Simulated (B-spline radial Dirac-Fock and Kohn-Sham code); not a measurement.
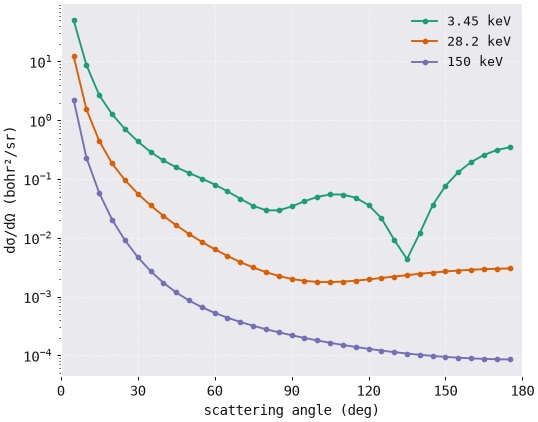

Differential cross section for elastic electron scattering against angle at 3.45 keV, 28.2 keV and 150 keV, computed at the marked angles. Species: atomic No. Level of theory: Dirac partial waves in the static Dirac–Fock field with Furness–McCarthy exchange, no polarisation or absorption; calculated with a radial B-spline solver.

Where are the minima at 3.45 keV?

Near 85° (0.029 bohr²/sr) and 135° (0.0043 bohr²/sr), to the spacing of the grid.

What does this calculation give for the integrated and first transport cross sections at 3.45 keV, and for the share scattered backwards?

6.50 and 0.858 bohr²; 5.5 % goes into the backward hemisphere.
